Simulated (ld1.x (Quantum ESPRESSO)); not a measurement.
# W: a PAW potential and its near relatives

One potential is built and tested. Then a few of its settings are changed, to learn what that costs or gains.

Method: ld1.x (Quantum ESPRESSO) 7.5, LDA (PZ), non-relativistic.

1 further run of the same task is left out (it didn't finish).

**1. Starting point**

The settings as typed:

* element: tungsten (W, Z = 74)
* type: PAW
* frozen core: [Xe]
* valence charge: 20
* reference configuration: 4f14 5d4 6s2 6p0
* partial waves: 6s (bound): rcut 3.28, rcutus 3.74 bohr; 6s channel at 0.05 Ry: rcut 3.28, rcutus 3.74 bohr; 6p (bound, empty): rcut 4.40, rcutus 6.00 bohr; 6p channel at 0.8 Ry: rcut 4.40, rcutus 6.00 bohr; 5d (bound): rcut 2.14, rcutus 2.88 bohr; 5d channel at 0.65 Ry: rcut 2.14, rcutus 2.88 bohr; 4f (bound): rcut 1.06, rcutus 1.14 bohr; 4f channel at -2.8 Ry: rcut 1.06, rcutus 1.14 bohr
* local potential: all-electron potential smoothed inside 1.86 bohr (lloc = -1)
* core correction: a·sin(br)/r model core inside 0.90 bohr
* augmentation charge: BESSEL, radius 0.80 bohr

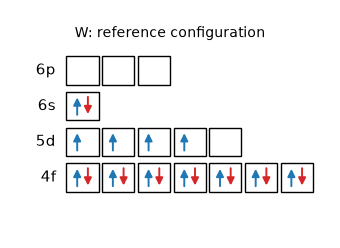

The outer shells as boxes. The arrows follow Hund's rule for the drawing; the calculation itself is spin-unpolarised.

An earlier all-electron run gives the scale for the radii.

All-electron outer shells of the reference configuration (LDA (PZ), non-relativistic, ld1.x):

```json
{"shell": "5s", "level (eV)": "-65.19", "outermost node (bohr)": "0.58", "outermost maximum (bohr)": "1.05"}
{"shell": "4f", "level (eV)": "-42.20", "outermost node (bohr)": "–", "outermost maximum (bohr)": "0.42"}
{"shell": "5p", "level (eV)": "-40.93", "outermost node (bohr)": "0.59", "outermost maximum (bohr)": "1.13"}
{"shell": "5d", "level (eV)": "-6.00", "outermost node (bohr)": "0.63", "outermost maximum (bohr)": "1.47"}
{"shell": "6s", "level (eV)": "-4.94", "outermost node (bohr)": "1.40", "outermost maximum (bohr)": "2.92"}
{"shell": "6p", "level (eV)": "-1.60", "outermost node (bohr)": "1.59", "outermost maximum (bohr)": "3.84"}
```

**2. Generation of the first potential**

W.in

```
 &input
   title='W', zed=74., rel=0, dft='PZ', iswitch=3,
   config='[Xe] 4f14 5d4 6s2 6p0',
   nld=4, rlderiv=6.50, eminld=-5.0, emaxld=5.0, deld=0.02
 /
 &inputp
   pseudotype=3, lpaw=.true., tm=.true., lloc=-1, rcloc=1.86,
   nlcc=.true., rcore=0.90,
   which_augfun='BESSEL', rmatch_augfun=0.80,
   file_pseudopw='W.UPF', file_wfcaegen='ae.wfc', file_wfcncgen='nc.wfc', file_beta='beta', file_chi='chi', file_wfcusgen='us.wfc'
 /
8
6S  1  0   2.00   0.00  3.28  3.74  0.0
6S  1  0   0.00   0.05  3.28  3.74  0.0
6P  2  1   0.00   0.00  4.40  6.00  0.0
6P  2  1   0.00   0.80  4.40  6.00  0.0
5D  3  2   4.00   0.00  2.14  2.88  0.0
5D  3  2   0.00   0.65  2.14  2.88  0.0
4F  4  3  14.00   0.00  1.06  1.14  0.0
4F  4  3   0.00  -2.80  1.06  1.14  0.0
 &test
   configts(1)='4f14 5d4 6s2 6p0'
 /
```

Run with:

```console
$ ld1.x < W.in > W.out
```

Output in W.out (without the banner and most projector matrices):

```text
     Program LD1 v.7.5
     --------------------------- All-electron run ----------------------------

     W

     atomic number is 74.00
     dft =PZ   lsd =0 sic =0 latt =0  beta=0.20 tr2=1.0E-14
     Exchange-correlation= PZ
                           (   1   1   0   0   0   0   0)
     mesh =1273 r(mesh) =  99.08072 a.u. xmin = -7.00 dx = 0.01250
     1 Ry =  13.60569312 eV

     n l     nl                  e(Ry)          e(Ha)          e(eV)
     1 0     1S 1( 2.00)     -4682.0877     -2341.0438    -63703.0478
     2 0     2S 1( 2.00)      -769.7135      -384.8567    -10472.4856
     2 1     2P 1( 6.00)      -738.0292      -369.0146    -10041.3992
     3 0     3S 1( 2.00)      -175.7361       -87.8680     -2391.0114
     3 1     3P 1( 6.00)      -161.0048       -80.5024     -2190.5813
     4 0     4S 1( 2.00)       -35.1417       -17.5708      -478.1269
     4 1     4P 1( 6.00)       -28.9903       -14.4951      -394.4329
     3 2     3D 1(10.00)      -133.4502       -66.7251     -1815.6828
     5 0     5S 1( 2.00)        -4.7914        -2.3957       -65.1902
     5 1     5P 1( 6.00)        -3.0083        -1.5042       -40.9301
     4 2     4D 1(10.00)       -17.7594        -8.8797      -241.6293
     4 3     4F 1(14.00)        -3.1016        -1.5508       -42.1992
     5 2     5D 1( 4.00)        -0.4411        -0.2205        -6.0015
     6 0     6S 1( 2.00)        -0.3634        -0.1817        -4.9448
     6 1     6P 1( 0.00)        -0.1178        -0.0589        -1.6031

     final scf error:  3.0E-15 reached in  28 iterations

     Etot =  -30566.846780 Ry,  -15283.423390 Ha, -415883.137023 eV

     Ekin =   30555.751341 Ry,   15277.875670 Ha,  415732.175883 eV
     Encl =  -72808.174571 Ry,  -36404.087285 Ha, -990605.680053 eV
     Eh   =   12283.215580 Ry,    6141.607790 Ha,  167121.661745 eV
     Exc  =    -597.639130 Ry,    -298.819565 Ha,   -8131.294598 eV

     normalization and overlap integrals

     s(1S/1S) =  1.000000  <r> =   0.0205  <r2> =    0.0006  r(max) =   0.0135
     s(2S/2S) =  1.000000  <r> =   0.0865  <r2> =    0.0088  r(max) =   0.0740
     s(2P/2P) =  1.000000  <r> =   0.0732  <r2> =    0.0065  r(max) =   0.0576
     s(3S/3S) =  1.000000  <r> =   0.2199  <r2> =    0.0551  r(max) =   0.2036
     s(3P/3P) =  1.000000  <r> =   0.2099  <r2> =    0.0509  r(max) =   0.1913
     s(4S/4S) =  1.000000  <r> =   0.4904  <r2> =    0.2711  r(max) =   0.4588
     s(4P/4P) =  1.000000  <r> =   0.4974  <r2> =    0.2811  r(max) =   0.4588
     s(3D/3D) =  1.000000  <r> =   0.1840  <r2> =    0.0396  r(max) =   0.1508
     s(5S/5S) =  1.000000  <r> =   1.1689  <r2> =    1.5358  r(max) =   1.0470
     s(5P/5P) =  1.000000  <r> =   1.2955  <r2> =    1.9044  r(max) =   1.1286
     s(4D/4D) =  1.000000  <r> =   0.5139  <r2> =    0.3058  r(max) =   0.4531
     s(4F/4F) =  1.000000  <r> =   0.5889  <r2> =    0.4318  r(max) =   0.4204
     s(5D/5D) =  1.000000  <r> =   1.9769  <r2> =    4.7345  r(max) =   1.4673
     s(6S/6S) =  1.000000  <r> =   3.4959  <r2> =   13.9453  r(max) =   2.9181
     s(6P/6P) =  1.000000  <r> =   4.7859  <r2> =   26.6618  r(max) =   3.8418

     ------------------------ End of All-electron run ------------------------

     --------------------- Generating PAW atomic setup --------------------

      Generating local potential from pseudized AE potential:
      Matching radius rcloc =   1.8600

      Local pseudo, rcloc= 1.861 Estimated cut-off energy=     7.24 Ry

      Computing core charge for nlcc:

       r > 0.90 : true rho core
       r < 0.90 : rho core = a sin(br)/r    a=  15.79  b=   2.52

      Integrated core pseudo-charge :  12.70
      Wfc-us  6S rcutus= 3.747  Estimated cut-off energy=     3.43 Ry
      Wfc-us  6S rcutus= 3.747  Estimated cut-off energy=     4.64 Ry
      Wfc-us  6P rcutus= 6.025  Estimated cut-off energy=     2.23 Ry
      Wfc-us  6P rcutus= 6.025  Estimated cut-off energy=     2.39 Ry
      Wfc-us  5D rcutus= 2.846  Estimated cut-off energy=    14.57 Ry
      Wfc-us  5D rcutus= 2.846  Estimated cut-off energy=    26.07 Ry
      Wfc-us  4F rcutus= 1.129  Estimated cut-off energy=   127.32 Ry
      Wfc-us  4F rcutus= 1.129  Estimated cut-off energy=   133.79 Ry

     Required augmentation: BESSEL   radius:    0.800000
     Suggested rho cutoff for augmentation: 238.40 Ry

     Estimated PAW energy = -968.116065 Ryd

     The PAW screened D coefficients
     1.98003     1.57378     0.00000     0.00000     0.00000     0.00000
     0.00000     0.00000
     1.57378     1.25634     0.00000     0.00000     0.00000     0.00000
     0.00000     0.00000
     0.00000     0.00000     0.19448     0.11774     0.00000     0.00000
     0.00000     0.00000
     0.00000     0.00000     0.11774     0.14809     0.00000     0.00000
     0.00000     0.00000
     0.00000     0.00000     0.00000     0.00000    -0.32893     0.14951
     0.00000     0.00000
     0.00000     0.00000     0.00000     0.00000     0.14951    -0.39635
     0.00000     0.00000
     0.00000     0.00000     0.00000     0.00000     0.00000     0.00000
    -7.48435    -3.77698
     0.00000     0.00000     0.00000     0.00000     0.00000     0.00000
    -3.77698    -3.41188

     The PAW descreened D coefficients (US)
   -14.28880   -10.95314     0.00000     0.00000     0.00000     0.00000
     0.00000     0.00000
   -10.95314    -8.44114     0.00000     0.00000     0.00000     0.00000
     0.00000     0.00000
     0.00000     0.00000    -0.68212     4.65176     0.00000     0.00000
     0.00000     0.00000
     0.00000     0.00000     4.65176     2.81624     0.00000     0.00000
     0.00000     0.00000
     0.00000     0.00000     0.00000     0.00000    14.11913    -2.38335
     0.00000     0.00000
     0.00000     0.00000     0.00000     0.00000    -2.38335   -18.05961
     0.00000     0.00000
     0.00000     0.00000     0.00000     0.00000     0.00000     0.00000
     7.05573     3.82290
     0.00000     0.00000     0.00000     0.00000     0.00000     0.00000
     3.82290    -5.54755

     ------------------- End of pseudopotential generation -------------------

     [... the all-electron block is printed once more ...]


     Computing logarithmic derivative in   6.53521
     Computing logarithmic derivative in   6.53521
     Computing the partial wave expansion
     R is outside the sphere for l=    0 j= 0.00
     R is outside the sphere for l=    0 j= 0.00
     R is outside the sphere for l=    1 j= 0.00
     R is outside the sphere for l=    1 j= 0.00
     R is outside the sphere for l=    2 j= 0.00
     R is outside the sphere for l=    2 j= 0.00
     R is outside the sphere for l=    3 j= 0.00
     R is outside the sphere for l=    3 j= 0.00

     ---------------------- Testing the pseudopotential ----------------------

     W

     atomic number is 74.00   valence charge is 20.00
     dft = SLA  PZ   NOGX NOGC   lsd =0 sic =0 latt =0  beta=0.20 tr2=1.0E-14
     mesh =1273 r(mesh) =  99.08072 xmin = -7.00 dx = 0.01250

     n l     nl             e AE (Ry)        e PS (Ry)    De AE-PS (Ry)
     4 3     4F   1(14.00)       -3.10158       -3.10158        0.00000
     3 2     5D   1( 4.00)       -0.44110       -0.44110        0.00000
     1 0     6S   1( 2.00)       -0.36344       -0.36344        0.00000
     2 1     6P   1( 0.00)       -0.11783       -0.11783        0.00000

     eps = 4.7E-15  iter =  3

     Etot =  -30566.846780 Ry,  -15283.423390 Ha, -415883.137023 eV
     Etotps =  -968.116065 Ry,    -484.058033 Ha,  -13171.890089 eV

     Ekin =    1117.759398 Ry,     558.879699 Ha,   15207.891352 eV
     Encl =   -1896.202901 Ry,    -948.101451 Ha,  -25799.154770 eV
     Ehrt =     407.966568 Ry,     203.983284 Ha,    5550.667922 eV
     Ecxc =    -597.639129 Ry,    -298.819565 Ha,   -8131.294593 eV
     (Ecc =     -19.178274 Ry,      -9.589137 Ha,    -260.933704 eV)

     ---------------------- End of pseudopotential test ----------------------
```

Wall time 1.7 s (1 thread, shared host). (Generation and the later configuration tests together.)

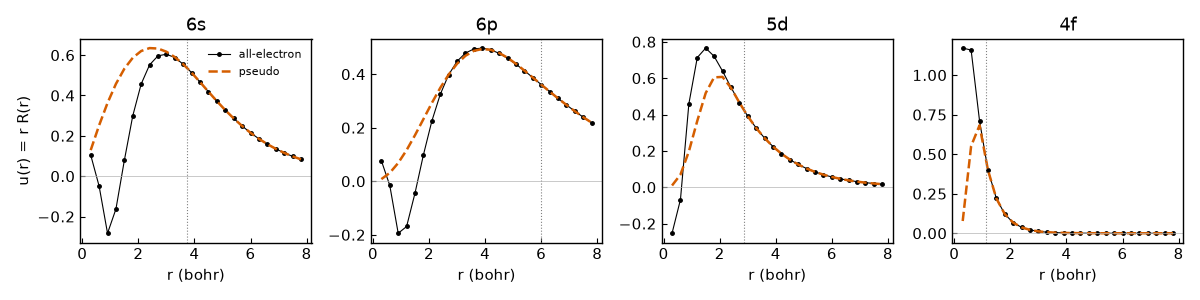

Bound waves of the atom and their pseudo partners (6s, 6p, 5d, 4f), with the matching radii dotted. The curves join 26 sampled radii, too few to resolve the innermost nodes.

**3. Configuration tests**

W.test.in

```
 &input
   title='W', zed=74., rel=0, dft='PZ', iswitch=2,
   config='[Xe] 4f14 5d4 6s2 6p0'
 /
 &test
   file_pseudo='W.UPF', nconf=10,
   configts(1)='4f14 5d4 6s2 6p0',
   configts(2)='4f14 5d4 6s1 6p0',
   configts(3)='4f14 5d4 6s0 6p0',
   configts(4)='4f14 5d3 6s0 6p0',
   configts(5)='4f13 5d4 6s2 6p0',
   configts(6)='4f14 5d3 6s2 6p1',
   configts(7)='4f14 5d5 6s1 6p0',
   configts(8)='4f14 5d3 6s2 6p0',
   configts(9)='4f14 5d4 6s2 6p0', lsdts(9)=1,
   configts(10)='4f14 5d4 6s1 6p0', lsdts(10)=1
 /
```

Run with:

```console
$ ld1.x < W.test.in > W.test.out
```

W.test.out, the pseudopotential blocks, each with the warnings that came before it:

```text
     ---------------------- Testing the pseudopotential ----------------------

     W

     atomic number is 74.00   valence charge is 20.00
     dft =SLA  PZ   NOGX NOGC   lsd =0 sic =0 latt =0  beta=0.20 tr2=1.0E-14
     mesh =1273 r(mesh) =  99.08072 xmin = -7.00 dx = 0.01250

     n l     nl             e AE (Ry)        e PS (Ry)    De AE-PS (Ry)
     4 3     4F   1(14.00)       -3.10158       -3.10158        0.00000
     3 2     5D   1( 4.00)       -0.44110       -0.44110        0.00000
     1 0     6S   1( 2.00)       -0.36344       -0.36344        0.00000
     2 1     6P   1( 0.00)       -0.11783       -0.11783        0.00000

     eps = 4.7E-15  iter =  3

     Etot =  -30566.846780 Ry,  -15283.423390 Ha, -415883.137022 eV
     Etotps =  -968.116065 Ry,    -484.058033 Ha,  -13171.890089 eV

     Ekin =    1117.759398 Ry,     558.879699 Ha,   15207.891352 eV
     Encl =   -1896.202901 Ry,    -948.101451 Ha,  -25799.154770 eV
     Ehrt =     407.966568 Ry,     203.983284 Ha,    5550.667922 eV
     Ecxc =    -597.639129 Ry,    -298.819565 Ha,   -8131.294593 eV
     (Ecc =     -19.178274 Ry,      -9.589137 Ha,    -260.933704 eV)

     ---------------------- End of pseudopotential test ----------------------

     Warning: n=2, l=1 expected 0 nodes, found 1
     Warning: n=4, l=3 expected 0 nodes, found 1
     ---------------------- Testing the pseudopotential ----------------------

     W

     [...]
     n l     nl             e AE (Ry)        e PS (Ry)    De AE-PS (Ry)
     4 3     4F   1(14.00)       -3.62787       -3.78870        0.16083  !
     3 2     5D   1( 4.00)       -0.95391       -0.97956        0.02565  !
     1 0     6S   1( 1.00)       -0.80681       -0.85514        0.04833  !
     2 1     6P   1( 0.00)       -0.50401       -0.50401        0.00000

     eps = 2.9E-15  iter = 29

     Etot =  -30566.265906 Ry,  -15283.132953 Ha, -415875.233839 eV
     Etotps =  -967.514424 Ry,    -483.757212 Ha,  -13163.704346 eV
     dEtot_ae =       0.580873 Ry
     dEtot_ps =       0.601641 Ry,   Delta E=      -0.020768 Ry

     [...]
     ---------------------- End of pseudopotential test ----------------------

     ---------------------- Testing the pseudopotential ----------------------

     W

     [...]
     n l     nl             e AE (Ry)        e PS (Ry)    De AE-PS (Ry)
     4 3     4F   1(14.00)       -4.22929       -4.61566        0.38637  !
     3 2     5D   1( 4.00)       -1.52953       -1.62217        0.09264  !
     1 0     6S   1( 0.00)       -1.28550       -1.43042        0.14492  !
     2 1     6P   1( 0.00)       -0.92770       -0.92770        0.00000

     eps = 5.9E-16  iter = 50

     Etot =  -30565.221072 Ry,  -15282.610536 Ha, -415861.018136 eV
     Etotps =  -966.378841 Ry,    -483.189420 Ha,  -13148.253945 eV
     dEtot_ae =       1.625708 Ry
     dEtot_ps =       1.737225 Ry,   Delta E=      -0.111516 Ry

     [...]
     ---------------------- End of pseudopotential test ----------------------

     BEWARE! Errors in PS-KS equations
     Warning: n=1, l=0 expected 0 nodes, found 6
     Warning: n=3, l=2 expected 0 nodes, found 3
     ---------------------- Testing the pseudopotential ----------------------

     W

     [...]
     n l     nl             e AE (Ry)        e PS (Ry)    De AE-PS (Ry)
     4 3     4F   1(14.00)       -5.20068       -0.37778       -4.82291  !
     3 2     5D   1( 3.00)       -2.37271       -2.37271        0.00000
     1 0     6S   1( 0.00)       -1.91804       -1.91804        0.00000
     2 1     6P   1( 0.00)       -1.49143       -1.49143        0.00000

     eps = 6.6E-15  iter = 23

     Etot =  -30563.277654 Ry,  -15281.638827 Ha, -415834.576593 eV
     Etotps =  -531.505085 Ry,    -265.752542 Ha,   -7231.495080 eV
     dEtot_ae =       3.569126 Ry
     dEtot_ps =     436.610980 Ry,   Delta E=    -433.041854 Ry

     [...]
     ---------------------- End of pseudopotential test ----------------------
```

7 tests gave no usable energy difference (4f14 5d3 6s0 6p0; 4f13 5d4 6s2 6p0; 4f14 5d3 6s2 6p1; 4f14 5d5 6s1 6p0; others); the test run stopped with "negative rho".

The tests as a table, with energies relative to 4f14 5d4 6s2 6p0. A star marks tests that logged a warning.

| valence configuration | charge | ΔE all-electron (eV) | error AE − PS (meV) |
| --- | --- | --- | --- |
| 4f14 5d4 6s1 6p0 * | +1 | 7.903 | -283 |
| 4f14 5d4 6s0 6p0 | +2 | 22.119 | -1517 |

**4. Scattering by logarithmic derivatives**

Taken from the files of the generation run. The phase is arctan(r·u′/u) with u = r·R, unwrapped, with energies in Ry. A pole is an energy at which the radial function vanishes at the test radius. The pseudo phase is shifted by a multiple of π to meet the all-electron one at the reference energy. Levels narrower than the energy grid can be missing from the poles. Where the grid stepped over a known ghost or core level, its pole and its step of π were put in at the level's energy. Left out: s, d, where the overlap operator is not positive , so their phases aren't trusted. The last column is the largest difference on the grid between −1 and +1 Ry.

| channel | radius (bohr) | reference (Ry) | poles AE | poles PS | window around the reference with phases within 0.05 rad (Ry) | largest difference near zero (rad) |
| --- | --- | --- | --- | --- | --- | --- |
| p | 6.54 | -0.12 | -3.01, -0.01, 1.06, 2.80 | -0.02, 0.25, 1.06, 2.49, 4.59 | -3.0 to 0.2 | 3.142 |
| f | 6.54 | -3.10 | 0.70, 1.71, 3.18 | 0.71, 1.83, 3.56 | below 1.0 | 0.058 |

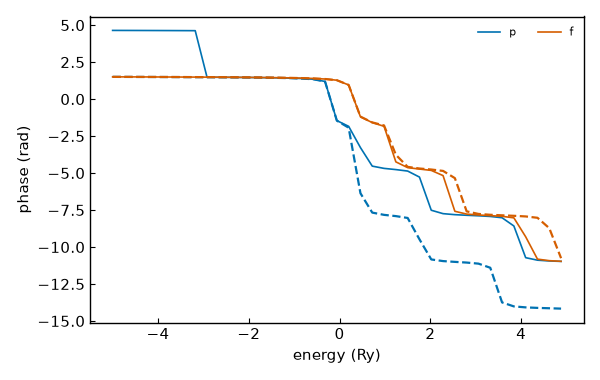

Phases by channel: all-electron solid, pseudo dashed.

**5. Plane-wave convergence, by spherical Bessel functions**

A separate test, outside the generator: the pseudo-atom's Hamiltonian at the reference potential is diagonalised in spherical Bessel functions j_l(qr) that vanish at 20 bohr, with q² up to the cutoff.

No cutoffs are read. The overlap operator is not positive in s, d (lowest eigenvalue -7962.630), so the test is not defined there. The ghost test is not conclusive.

(Part 1 of 2 ends here.)
